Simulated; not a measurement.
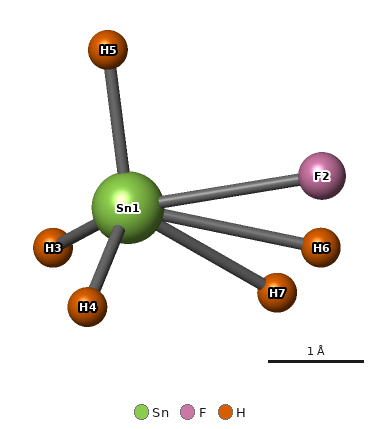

Figure 1. The input geometry (ball-and-stick view, seen at a tilt; atoms are numbered from 1 in the order of the input). Sticks mark near contacts.

**Molecular dynamics of SnH5F (part 1 of 3)**

The run: molecular dynamics of SnH5F. Method and program: RKS r2SCANh-D4/def2-TZVP.

It belongs to a series of runs on one base structure; here: dynamics from the highest image of the converged band. Figures and captions count atoms from 1; the log counts them from 0 in places.

**Output**
```
Engine: dft, aarch64-unknown-linux-gnu
Functional definition: r2SCANh
  parameter a = 0.1
  parameter k0 = 0.174
  parameter k1 = 0.065
  parameter a1 = 4.9479
  exchange = (1 - a)*r2scan_x(k0 = k0, k1 = k1, a1 = a1) + a*exact_x
  correlation = r2scan_c
779 factors; their error is unknown
mean field evaluation 1: about -8627.5950 eV, gradient 3.6e1 eV
mean field evaluation 2: about -8619.6108 eV, gradient 8.1e1 eV
mean field evaluation 4: about -8629.5543 eV, gradient 2.1e0 eV
mean field evaluation 8: about -8629.5890 eV, gradient 2.2e-2 eV
mean field -8629.58898052 eV, -317.1315456885 hartree, gradient 1.7e-5 eV, S^2 0.000000; 0 other end points of the search recorded, 0 dependent functions left out
the calculation of the forces begins
reference -8629.58899364 eV, -317.1315461706 hartree; 18, 18 occupied and 93, 93 virtual orbitals, 779 factors
md step     0: t =     0.00 fs  T =   300.0 K  F+E_penalty+E_count = -8629.61011614 eV  E_kin = 0.193890 eV  conserved = -8629.41622614 eV  (25 SCF iters)
these checks for a lower state are left out or cut short: starts, cluster_reference, orbital_swaps, neighbouring_geometries, increment
779 factors; their error is unknown
mean field evaluation 16: about -8629.5577 eV, gradient 1.2e0 eV
mean field -8629.58656358 eV, -317.1314568676 hartree, gradient 2.5e-5 eV, S^2 0.000000; 0 other end points of the search recorded, 0 dependent functions left out
the calculation of the forces begins
reference -8629.58657670 eV, -317.1314573498 hartree; 18, 18 occupied and 93, 93 virtual orbitals, 779 factors
md step     1: t =     0.50 fs  T =   296.3 K  F+E_penalty+E_count = -8629.60773030 eV  E_kin = 0.191519 eV  conserved = -8629.41621111 eV  (28 SCF iters)
[... from here on the SCF iterations and repeated set-up lines of each step are left out, up to the last step ...]
md step     2: t =     1.00 fs  T =   285.8 K  F+E_penalty+E_count = -8629.60085367 eV  E_kin = 0.184688 eV  conserved = -8629.41616533 eV  (28 SCF iters)
md step     3: t =     1.50 fs  T =   269.4 K  F+E_penalty+E_count = -8629.59021845 eV  E_kin = 0.174124 eV  conserved = -8629.41609465 eV  (28 SCF iters)
md step     4: t =     2.00 fs  T =   249.0 K  F+E_penalty+E_count = -8629.57695149 eV  E_kin = 0.160943 eV  conserved = -8629.41600813 eV  (28 SCF iters)
md step     5: t =     2.50 fs  T =   226.7 K  F+E_penalty+E_count = -8629.56243052 eV  E_kin = 0.146514 eV  conserved = -8629.41591683 eV  (29 SCF iters)
md step     6: t =     3.00 fs  T =   204.7 K  F+E_penalty+E_count = -8629.54810847 eV  E_kin = 0.132276 eV  conserved = -8629.41583239 eV  (29 SCF iters)
md step     7: t =     3.50 fs  T =   185.0 K  F+E_penalty+E_count = -8629.53532914 eV  E_kin = 0.119564 eV  conserved = -8629.41576539 eV  (30 SCF iters)
md step     8: t =     4.00 fs  T =   169.3 K  F+E_penalty+E_count = -8629.52516027 eV  E_kin = 0.109437 eV  conserved = -8629.41572360 eV  (30 SCF iters)
md step     9: t =     4.50 fs  T =   158.7 K  F+E_penalty+E_count = -8629.51826980 eV  E_kin = 0.102559 eV  conserved = -8629.41571094 eV  (30 SCF iters)
md step    10: t =     5.00 fs  T =   153.4 K  F+E_penalty+E_count = -8629.51486322 eV  E_kin = 0.099136 eV  conserved = -8629.41572697 eV  (30 SCF iters)
md step    11: t =     5.50 fs  T =   153.1 K  F+E_penalty+E_count = -8629.51468962 eV  E_kin = 0.098922 eV  conserved = -8629.41576721 eV  (30 SCF iters)
md step    12: t =     6.00 fs  T =   156.7 K  F+E_penalty+E_count = -8629.51711091 eV  E_kin = 0.101287 eV  conserved = -8629.41582427 eV  (30 SCF iters)
md step    13: t =     6.50 fs  T =   163.0 K  F+E_penalty+E_count = -8629.52121864 eV  E_kin = 0.105330 eV  conserved = -8629.41588909 eV  (29 SCF iters)
md step    14: t =     7.00 fs  T =   170.2 K  F+E_penalty+E_count = -8629.52597739 eV  E_kin = 0.110025 eV  conserved = -8629.41595237 eV  (29 SCF iters)
md step    15: t =     7.50 fs  T =   177.0 K  F+E_penalty+E_count = -8629.53037387 eV  E_kin = 0.114368 eV  conserved = -8629.41600559 eV  (29 SCF iters)
md step    16: t =     8.00 fs  T =   181.8 K  F+E_penalty+E_count = -8629.53355416 eV  E_kin = 0.117512 eV  conserved = -8629.41604170 eV  (29 SCF iters)
md step    17: t =     8.50 fs  T =   183.9 K  F+E_penalty+E_count = -8629.53493696 eV  E_kin = 0.118881 eV  conserved = -8629.41605585 eV  (26 SCF iters)
md step    18: t =     9.00 fs  T =   183.0 K  F+E_penalty+E_count = -8629.53429258 eV  E_kin = 0.118247 eV  conserved = -8629.41604566 eV  (28 SCF iters)
md step    19: t =     9.50 fs  T =   179.1 K  F+E_penalty+E_count = -8629.53178136 eV  E_kin = 0.115770 eV  conserved = -8629.41601173 eV  (28 SCF iters)
md step    20: t =    10.00 fs  T =   173.3 K  F+E_penalty+E_count = -8629.52794530 eV  E_kin = 0.111988 eV  conserved = -8629.41595754 eV  (28 SCF iters)
md step    21: t =    10.50 fs  T =   166.7 K  F+E_penalty+E_count = -8629.52365181 eV  E_kin = 0.107762 eV  conserved = -8629.41588954 eV  (28 SCF iters)
md step    22: t =    11.00 fs  T =   161.2 K  F+E_penalty+E_count = -8629.51999235 eV  E_kin = 0.104176 eV  conserved = -8629.41581633 eV  (28 SCF iters)
md step    23: t =    11.50 fs  T =   158.4 K  F+E_penalty+E_count = -8629.51814794 eV  E_kin = 0.102401 eV  conserved = -8629.41574738 eV  (28 SCF iters)
md step    24: t =    12.00 fs  T =   160.2 K  F+E_penalty+E_count = -8629.51924014 eV  E_kin = 0.103549 eV  conserved = -8629.41569164 eV  (28 SCF iters)
md step    25: t =    12.50 fs  T =   167.9 K  F+E_penalty+E_count = -8629.52419070 eV  E_kin = 0.108534 eV  conserved = -8629.41565629 eV  (28 SCF iters)
md step    26: t =    13.00 fs  T =   182.5 K  F+E_penalty+E_count = -8629.53360998 eV  E_kin = 0.117964 eV  conserved = -8629.41564585 eV  (28 SCF iters)
md step    27: t =    13.50 fs  T =   204.3 K  F+E_penalty+E_count = -8629.54772748 eV  E_kin = 0.132065 eV  conserved = -8629.41566236 eV  (28 SCF iters)
md step    28: t =    14.00 fs  T =   233.1 K  F+E_penalty+E_count = -8629.56636463 eV  E_kin = 0.150659 eV  conserved = -8629.41570603 eV  (28 SCF iters)
md step    29: t =    14.50 fs  T =   267.9 K  F+E_penalty+E_count = -8629.58893956 eV  E_kin = 0.173163 eV  conserved = -8629.41577631 eV  (28 SCF iters)
md step    30: t =    15.00 fs  T =   307.3 K  F+E_penalty+E_count = -8629.61448946 eV  E_kin = 0.198617 eV  conserved = -8629.41587270 eV  (28 SCF iters)
md step    31: t =    15.50 fs  T =   349.2 K  F+E_penalty+E_count = -8629.64170286 eV  E_kin = 0.225710 eV  conserved = -8629.41599283 eV  (28 SCF iters)
md step    32: t =    16.00 fs  T =   391.2 K  F+E_penalty+E_count = -8629.66898071 eV  E_kin = 0.252851 eV  conserved = -8629.41612936 eV  (28 SCF iters)
md step    33: t =    16.50 fs  T =   430.6 K  F+E_penalty+E_count = -8629.69457377 eV  E_kin = 0.278309 eV  conserved = -8629.41626428 eV  (28 SCF iters)
md step    34: t =    17.00 fs  T =   465.0 K  F+E_penalty+E_count = -8629.71686918 eV  E_kin = 0.300504 eV  conserved = -8629.41636532 eV  (28 SCF iters)
md step    35: t =    17.50 fs  T =   492.8 K  F+E_penalty+E_count = -8629.73486638 eV  E_kin = 0.318476 eV  conserved = -8629.41639041 eV  (28 SCF iters)
md step    36: t =    18.00 fs  T =   514.4 K  F+E_penalty+E_count = -8629.74875075 eV  E_kin = 0.332440 eV  conserved = -8629.41631108 eV  (26 SCF iters)
md step    37: t =    18.50 fs  T =   532.4 K  F+E_penalty+E_count = -8629.76022186 eV  E_kin = 0.344074 eV  conserved = -8629.41614811 eV  (28 SCF iters)
md step    38: t =    19.00 fs  T =   551.0 K  F+E_penalty+E_count = -8629.77207489 eV  E_kin = 0.356083 eV  conserved = -8629.41599158 eV  (28 SCF iters)
md step    39: t =    19.50 fs  T =   573.8 K  F+E_penalty+E_count = -8629.78681525 eV  E_kin = 0.370853 eV  conserved = -8629.41596253 eV  (28 SCF iters)
md step    40: t =    20.00 fs  T =   601.6 K  F+E_penalty+E_count = -8629.80491240 eV  E_kin = 0.388791 eV  conserved = -8629.41612184 eV  (28 SCF iters)
md step    41: t =    20.50 fs  T =   630.7 K  F+E_penalty+E_count = -8629.82399699 eV  E_kin = 0.407594 eV  conserved = -8629.41640288 eV  (28 SCF iters)
md step    42: t =    21.00 fs  T =   654.9 K  F+E_penalty+E_count = -8629.83989909 eV  E_kin = 0.423250 eV  conserved = -8629.41664932 eV  (28 SCF iters)
md step    43: t =    21.50 fs  T =   668.8 K  F+E_penalty+E_count = -8629.84898344 eV  E_kin = 0.432262 eV  conserved = -8629.41672136 eV  (28 SCF iters)
md step    44: t =    22.00 fs  T =   671.0 K  F+E_penalty+E_count = -8629.85025199 eV  E_kin = 0.433677 eV  conserved = -8629.41657485 eV  (28 SCF iters)
md step    45: t =    22.50 fs  T =   665.0 K  F+E_penalty+E_count = -8629.84604096 eV  E_kin = 0.429776 eV  conserved = -8629.41626528 eV  (28 SCF iters)
md step    46: t =    23.00 fs  T =   658.1 K  F+E_penalty+E_count = -8629.84121145 eV  E_kin = 0.425310 eV  conserved = -8629.41590159 eV  (28 SCF iters)
md step    47: t =    23.50 fs  T =   658.9 K  F+E_penalty+E_count = -8629.84147687 eV  E_kin = 0.425878 eV  conserved = -8629.41559887 eV  (28 SCF iters)
md step    48: t =    24.00 fs  T =   674.8 K  F+E_penalty+E_count = -8629.85159404 eV  E_kin = 0.436145 eV  conserved = -8629.41544934 eV  (28 SCF iters)
md step    49: t =    24.50 fs  T =   709.3 K  F+E_penalty+E_count = -8629.87389920 eV  E_kin = 0.458392 eV  conserved = -8629.41550753 eV  (28 SCF iters)
md step    50: t =    25.00 fs  T =   760.7 K  F+E_penalty+E_count = -8629.90744869 eV  E_kin = 0.491669 eV  conserved = -8629.41577998 eV  (28 SCF iters)
md step    51: t =    25.50 fs  T =   822.7 K  F+E_penalty+E_count = -8629.94793029 eV  E_kin = 0.531712 eV  conserved = -8629.41621876 eV  (28 SCF iters)
md step    52: t =    26.00 fs  T =   884.7 K  F+E_penalty+E_count = -8629.98850717 eV  E_kin = 0.571811 eV  conserved = -8629.41669596 eV  (28 SCF iters)
md step    53: t =    26.50 fs  T =   935.8 K  F+E_penalty+E_count = -8630.02184448 eV  E_kin = 0.604824 eV  conserved = -8629.41702037 eV  (28 SCF iters)
md step    54: t =    27.00 fs  T =   968.8 K  F+E_penalty+E_count = -8630.04312061 eV  E_kin = 0.626135 eV  conserved = -8629.41698564 eV  (28 SCF iters, 3 dispersion substeps)
md step    55: t =    27.50 fs  T =   984.8 K  F+E_penalty+E_count = -8630.05299411 eV  E_kin = 0.636450 eV  conserved = -8629.41654375 eV  (26 SCF iters, 3 dispersion substeps)
md step    56: t =    28.00 fs  T =   993.7 K  F+E_penalty+E_count = -8630.05816565 eV  E_kin = 0.642239 eV  conserved = -8629.41592714 eV  (28 SCF iters, 3 dispersion substeps)
md step    57: t =    28.50 fs  T =  1009.0 K  F+E_penalty+E_count = -8630.06771723 eV  E_kin = 0.652138 eV  conserved = -8629.41557944 eV  (28 SCF iters, 3 dispersion substeps)
md step    58: t =    29.00 fs  T =  1038.1 K  F+E_penalty+E_count = -8630.08670564 eV  E_kin = 0.670946 eV  conserved = -8629.41575938 eV  (28 SCF iters, 3 dispersion substeps)
md step    59: t =    29.50 fs  T =  1077.2 K  F+E_penalty+E_count = -8630.11246269 eV  E_kin = 0.696176 eV  conserved = -8629.41628661 eV  (28 SCF iters, 3 dispersion substeps)
md step    60: t =    30.00 fs  T =  1114.7 K  F+E_penalty+E_count = -8630.13718215 eV  E_kin = 0.720446 eV  conserved = -8629.41673647 eV  (28 SCF iters, 3 dispersion substeps)
md step    61: t =    30.50 fs  T =  1140.8 K  F+E_penalty+E_count = -8630.15409695 eV  E_kin = 0.737269 eV  conserved = -8629.41682788 eV  (28 SCF iters, 3 dispersion substeps)
md step    62: t =    31.00 fs  T =  1153.0 K  F+E_penalty+E_count = -8630.16175596 eV  E_kin = 0.745182 eV  conserved = -8629.41657346 eV  (28 SCF iters, 3 dispersion substeps)
md step    63: t =    31.50 fs  T =  1157.2 K  F+E_penalty+E_count = -8630.16403878 eV  E_kin = 0.747880 eV  conserved = -8629.41615882 eV  (28 SCF iters, 3 dispersion substeps)
md step    64: t =    32.00 fs  T =  1163.0 K  F+E_penalty+E_count = -8630.16743217 eV  E_kin = 0.751651 eV  conserved = -8629.41578068 eV  (28 SCF iters, 3 dispersion substeps)
md step    65: t =    32.50 fs  T =  1179.6 K  F+E_penalty+E_count = -8630.17794089 eV  E_kin = 0.762368 eV  conserved = -8629.41557290 eV  (28 SCF iters, 3 dispersion substeps)
md step    66: t =    33.00 fs  T =  1212.0 K  F+E_penalty+E_count = -8630.19888680 eV  E_kin = 0.783287 eV  conserved = -8629.41559996 eV  (28 SCF iters, 3 dispersion substeps)
md step    67: t =    33.50 fs  T =  1259.4 K  F+E_penalty+E_count = -8630.22981948 eV  E_kin = 0.813953 eV  conserved = -8629.41586639 eV  (28 SCF iters, 3 dispersion substeps)
md step    68: t =    34.00 fs  T =  1315.4 K  F+E_penalty+E_count = -8630.26646757 eV  E_kin = 0.850158 eV  conserved = -8629.41630926 eV  (28 SCF iters, 3 dispersion substeps)
md step    69: t =    34.50 fs  T =  1369.4 K  F+E_penalty+E_count = -8630.30184271 eV  E_kin = 0.885066 eV  conserved = -8629.41677714 eV  (28 SCF iters, 3 dispersion substeps)
md step    70: t =    35.00 fs  T =  1410.7 K  F+E_penalty+E_count = -8630.32873930 eV  E_kin = 0.911704 eV  conserved = -8629.41703548 eV  (28 SCF iters, 3 dispersion substeps)
md step    71: t =    35.50 fs  T =  1433.6 K  F+E_penalty+E_count = -8630.34338891 eV  E_kin = 0.926522 eV  conserved = -8629.41686708 eV  (28 SCF iters, 3 dispersion substeps)
md step    72: t =    36.00 fs  T =  1442.5 K  F+E_penalty+E_count = -8630.34858676 eV  E_kin = 0.932299 eV  conserved = -8629.41628798 eV  (28 SCF iters, 3 dispersion substeps)
md step    73: t =    36.50 fs  T =  1450.5 K  F+E_penalty+E_count = -8630.35315746 eV  E_kin = 0.937471 eV  conserved = -8629.41568620 eV  (28 SCF iters, 3 dispersion substeps)
md step    74: t =    37.00 fs  T =  1470.7 K  F+E_penalty+E_count = -8630.36606531 eV  E_kin = 0.950482 eV  conserved = -8629.41558304 eV  (26 SCF iters, 3 dispersion substeps)
md step    75: t =    37.50 fs  T =  1505.1 K  F+E_penalty+E_count = -8630.38888146 eV  E_kin = 0.972766 eV  conserved = -8629.41611538 eV  (28 SCF iters, 3 dispersion substeps)
md step    76: t =    38.00 fs  T =  1542.6 K  F+E_penalty+E_count = -8630.41385443 eV  E_kin = 0.996981 eV  conserved = -8629.41687315 eV  (28 SCF iters, 3 dispersion substeps)
md step    77: t =    38.50 fs  T =  1566.6 K  F+E_penalty+E_count = -8630.42979384 eV  E_kin = 1.012470 eV  conserved = -8629.41732388 eV  (28 SCF iters, 3 dispersion substeps)
md step    78: t =    39.00 fs  T =  1566.9 K  F+E_penalty+E_count = -8630.42992843 eV  E_kin = 1.012677 eV  conserved = -8629.41725177 eV  (28 SCF iters, 3 dispersion substeps)
md step    79: t =    39.50 fs  T =  1545.1 K  F+E_penalty+E_count = -8630.41537031 eV  E_kin = 0.998584 eV  conserved = -8629.41678597 eV  (28 SCF iters, 3 dispersion substeps)
md step    80: t =    40.00 fs  T =  1512.0 K  F+E_penalty+E_count = -8630.39340439 eV  E_kin = 0.977216 eV  conserved = -8629.41618863 eV  (28 SCF iters, 3 dispersion substeps)
md step    81: t =    40.50 fs  T =  1482.0 K  F+E_penalty+E_count = -8630.37350544 eV  E_kin = 0.957815 eV  conserved = -8629.41569039 eV  (28 SCF iters, 3 dispersion substeps)
md step    82: t =    41.00 fs  T =  1467.1 K  F+E_penalty+E_count = -8630.36363231 eV  E_kin = 0.948191 eV  conserved = -8629.41544129 eV  (28 SCF iters, 3 dispersion substeps)
md step    83: t =    41.50 fs  T =  1473.4 K  F+E_penalty+E_count = -8630.36774924 eV  E_kin = 0.952237 eV  conserved = -8629.41551184 eV  (28 SCF iters, 3 dispersion substeps)
md step    84: t =    42.00 fs  T =  1499.0 K  F+E_penalty+E_count = -8630.38468854 eV  E_kin = 0.968801 eV  conserved = -8629.41588781 eV  (28 SCF iters, 3 dispersion substeps)
md step    85: t =    42.50 fs  T =  1534.9 K  F+E_penalty+E_count = -8630.40846746 eV  E_kin = 0.992021 eV  conserved = -8629.41644597 eV  (28 SCF iters, 3 dispersion substeps)
md step    86: t =    43.00 fs  T =  1568.1 K  F+E_penalty+E_count = -8630.43037453 eV  E_kin = 1.013434 eV  conserved = -8629.41694093 eV  (28 SCF iters, 3 dispersion substeps)
md step    87: t =    43.50 fs  T =  1587.2 K  F+E_penalty+E_count = -8630.44286647 eV  E_kin = 1.025792 eV  conserved = -8629.41707445 eV  (28 SCF iters, 3 dispersion substeps)
md step    88: t =    44.00 fs  T =  1589.6 K  F+E_penalty+E_count = -8630.44403333 eV  E_kin = 1.027333 eV  conserved = -8629.41669987 eV  (28 SCF iters, 3 dispersion substeps)
md step    89: t =    44.50 fs  T =  1583.6 K  F+E_penalty+E_count = -8630.43951907 eV  E_kin = 1.023466 eV  conserved = -8629.41605322 eV  (28 SCF iters, 3 dispersion substeps)
md step    90: t =    45.00 fs  T =  1583.0 K  F+E_penalty+E_count = -8630.43878764 eV  E_kin = 1.023111 eV  conserved = -8629.41567691 eV  (28 SCF iters, 3 dispersion substeps)
md step    91: t =    45.50 fs  T =  1595.7 K  F+E_penalty+E_count = -8630.44719377 eV  E_kin = 1.031271 eV  conserved = -8629.41592256 eV  (27 SCF iters, 3 dispersion substeps)
md step    92: t =    46.00 fs  T =  1616.0 K  F+E_penalty+E_count = -8630.46097608 eV  E_kin = 1.044410 eV  conserved = -8629.41656627 eV  (28 SCF iters, 3 dispersion substeps)
md step    93: t =    46.50 fs  T =  1629.9 K  F+E_penalty+E_count = -8630.47044840 eV  E_kin = 1.053382 eV  conserved = -8629.41706645 eV  (26 SCF iters, 3 dispersion substeps)
md step    94: t =    47.00 fs  T =  1625.8 K  F+E_penalty+E_count = -8630.46787397 eV  E_kin = 1.050780 eV  conserved = -8629.41709417 eV  (28 SCF iters, 3 dispersion substeps)
md step    95: t =    47.50 fs  T =  1602.7 K  F+E_penalty+E_count = -8630.45254679 eV  E_kin = 1.035841 eV  conserved = -8629.41670560 eV  (28 SCF iters, 3 dispersion substeps)
md step    96: t =    48.00 fs  T =  1569.1 K  F+E_penalty+E_count = -8630.43024708 eV  E_kin = 1.014090 eV  conserved = -8629.41615708 eV  (28 SCF iters, 3 dispersion substeps)
md step    97: t =    48.50 fs  T =  1537.6 K  F+E_penalty+E_count = -8630.40945639 eV  E_kin = 0.993763 eV  conserved = -8629.41569385 eV  (28 SCF iters, 3 dispersion substeps)
md step    98: t =    49.00 fs  T =  1519.5 K  F+E_penalty+E_count = -8630.39748905 eV  E_kin = 0.982025 eV  conserved = -8629.41546410 eV  (28 SCF iters, 3 dispersion substeps)
md step    99: t =    49.50 fs  T =  1520.2 K  F+E_penalty+E_count = -8630.39801681 eV  E_kin = 0.982494 eV  conserved = -8629.41552234 eV  (28 SCF iters, 3 dispersion substeps)
md step   100: t =    50.00 fs  T =  1538.4 K  F+E_penalty+E_count = -8630.41011068 eV  E_kin = 0.994264 eV  conserved = -8629.41584635 eV  (28 SCF iters, 3 dispersion substeps)
md step   101: t =    50.50 fs  T =  1566.3 K  F+E_penalty+E_count = -8630.42861699 eV  E_kin = 1.012284 eV  conserved = -8629.41633258 eV  (28 SCF iters, 3 dispersion substeps)
md step   102: t =    51.00 fs  T =  1592.4 K  F+E_penalty+E_count = -8630.44592197 eV  E_kin = 1.029143 eV  conserved = -8629.41677862 eV  (28 SCF iters, 3 dispersion substeps)
md step   103: t =    51.50 fs  T =  1606.6 K  F+E_penalty+E_count = -8630.45523547 eV  E_kin = 1.038320 eV  conserved = -8629.41691516 eV  (28 SCF iters, 3 dispersion substeps)
md step   104: t =    52.00 fs  T =  1606.3 K  F+E_penalty+E_count = -8630.45470261 eV  E_kin = 1.038140 eV  conserved = -8629.41656221 eV  (28 SCF iters, 3 dispersion substeps)
md step   105: t =    52.50 fs  T =  1599.9 K  F+E_penalty+E_count = -8630.44987345 eV  E_kin = 1.034004 eV  conserved = -8629.41586919 eV  (28 SCF iters, 3 dispersion substeps)
md step   106: t =    53.00 fs  T =  1602.7 K  F+E_penalty+E_count = -8630.45116560 eV  E_kin = 1.035812 eV  conserved = -8629.41535400 eV  (28 SCF iters, 3 dispersion substeps)
md step   107: t =    53.50 fs  T =  1625.7 K  F+E_penalty+E_count = -8630.46616231 eV  E_kin = 1.050672 eV  conserved = -8629.41549008 eV  (28 SCF iters, 3 dispersion substeps)
md step   108: t =    54.00 fs  T =  1665.8 K  F+E_penalty+E_count = -8630.49282740 eV  E_kin = 1.076626 eV  conserved = -8629.41620100 eV  (28 SCF iters, 3 dispersion substeps)
md step   109: t =    54.50 fs  T =  1707.6 K  F+E_penalty+E_count = -8630.52059507 eV  E_kin = 1.103651 eV  conserved = -8629.41694362 eV  (28 SCF iters, 3 dispersion substeps)
md step   110: t =    55.00 fs  T =  1734.4 K  F+E_penalty+E_count = -8630.53822087 eV  E_kin = 1.120965 eV  conserved = -8629.41725543 eV  (28 SCF iters, 3 dispersion substeps)
md step   111: t =    55.50 fs  T =  1738.7 K  F+E_penalty+E_count = -8630.54076796 eV  E_kin = 1.123701 eV  conserved = -8629.41706689 eV  (28 SCF iters, 3 dispersion substeps)
md step   112: t =    56.00 fs  T =  1724.3 K  F+E_penalty+E_count = -8630.53097069 eV  E_kin = 1.114384 eV  conserved = -8629.41658706 eV  (26 SCF iters, 3 dispersion substeps)
```

The r2SCANh-D4/def2-TZVP dynamics run behind this (7 atoms in its input) took 6.9 min of wall time on 4 threads of Arm Neoverse N1, with a peak memory of 0.32 GiB. The command was `dft run input.yaml --threads 4 --pin off --max-ram 5120MiB --backend cpu --events-out ev --progress --plain --runs-dir out`. The host was shared with other jobs. The program was a development build.
